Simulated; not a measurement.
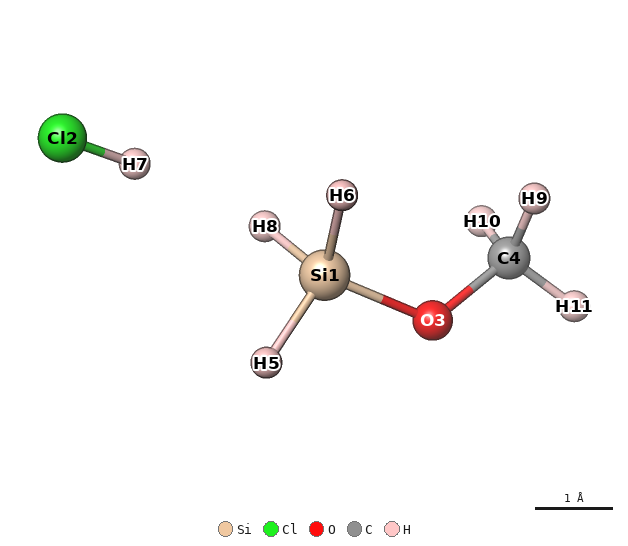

Orthographic view. Depth is shown by fading: the farther an atom, the more it takes the colour of the background. Computed geometry: PBE0-D4/def2-TZVP optimisation.

Write the connection table.

Si1: O3, H5, H6, H8
Cl2: H7
O3: Si1, C4
C4: O3, H9, H10, H11
H5: Si1
H6: Si1
H7: Cl2
H8: Si1
H9: C4
H10: C4
H11: C4

Run time: the PBE0-D4/def2-TZVP run behind this (11 atoms in its input) took 84 s of wall time on 4 threads of AMD EPYC 7R43. The host was shared with other jobs. The program was a development build.
